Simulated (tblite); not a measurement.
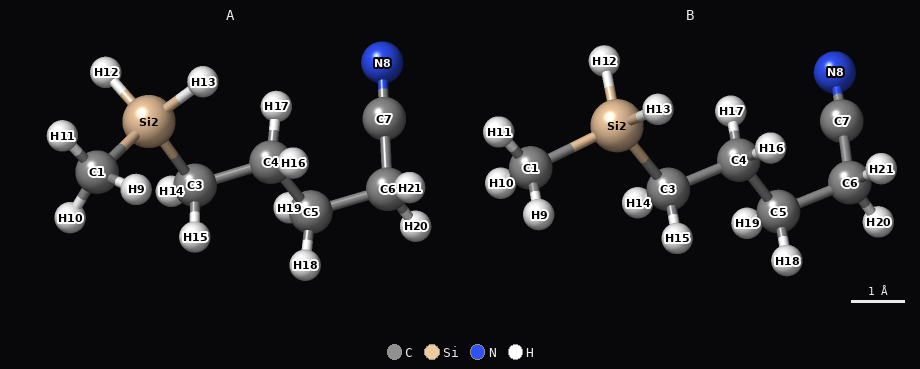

Two geometries of C6H13NSi, drawn at one scale. One is the start of a relaxation, the other its converged end. The picture is a ball-and-stick view, seen at a tilt.

Theory: tblite, GFN2-xTB geometry optimisation, gas phase. 

> Which geometry has the lower energy?

Structure B is the relaxed one. After 152 geometry steps the energy has fallen by 13.3 kcal/mol. The largest move after the best rigid fit is that of H9, 1.27 Å. Largest moves by element: H 1.27 Å, N 0.80 Å, C 0.57 Å, Si 0.54 Å. Some distances before and after: Si2–C3 1.847 → 1.905 Å, C4–C5 1.487 → 1.528 Å, C4–H16 1.130 → 1.093 Å, C1–H9 1.122 → 1.086 Å. Among the angles between lasting bonds that change: C5–C6–C7 103.7° → 111.2°, Si2–C1–H9 105.3° → 111.7°, H10–C1–H11 113.9° → 107.5°. Among other motions, groups turn about Si2–C3 by about 40°.

Timing: the GFN2-xTB geometry optimisation behind this (21 atoms in its input) took 1.1 s on one thread of Arm Neoverse V2, with a peak memory of 0.18 GiB. The host was shared with other jobs, which can slow a run.
